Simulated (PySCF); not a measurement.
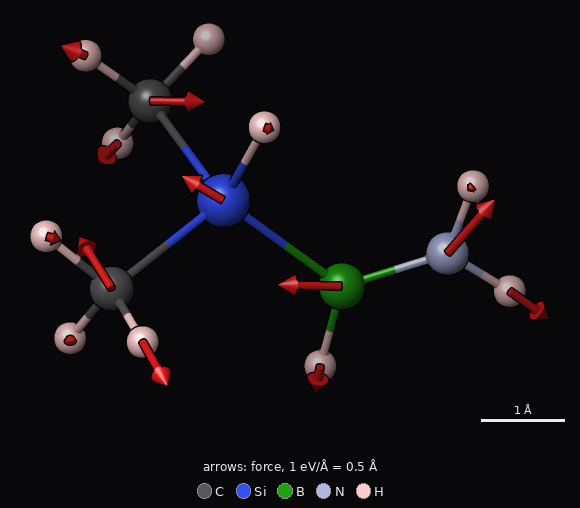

Starting geometry of C2H10BNSi with the computed forces as red arrows. A ball-and-stick model, seen at a tilt.

The start comes from GFN2-xTB. Its atoms were then displaced at random by about 0.01 Å.

Method: PySCF, PBE0-D3(BJ)/def2-SVP geometry optimisation, gas phase. 

Question: What follows when this structure is relaxed?

Answer: It isn't relaxed: the largest force vector, on the N atom, is 1.95 eV/Å. The final displacements have little in common with the starting forces (cosine between the two patterns 0.06). The atom that moves furthest after the best rigid fit is an H atom (0.51 Å). By element the largest moves are H 0.51 Å, N 0.22 Å, B 0.16 Å, Si 0.14 Å, C 0.12 Å. Near-neighbour distances that change, for instance: C–H 1.054 → 1.101 Å, B–N 1.347 → 1.390 Å, B–H 1.179 → 1.216 Å, C–Si 1.923 → 1.892 Å. Among the angles between lasting bonds that change: B–Si–H 114.1° → 109.9°, C–Si–H 104.1° → 107.9°, C–Si–B 114.3° → 110.8°. Among other motions, groups turn about B–Si by about 20°. The energy falls by 4.71 kcal/mol in 9 geometry steps.

Time and hardware: the PBE0-D3(BJ)/def2-SVP geometry optimisation behind this (15 atoms in its input) took 59 s (wall time) on one thread of Arm Neoverse V1, with a peak memory of 0.52 GiB. The host was shared, so the time is rough.
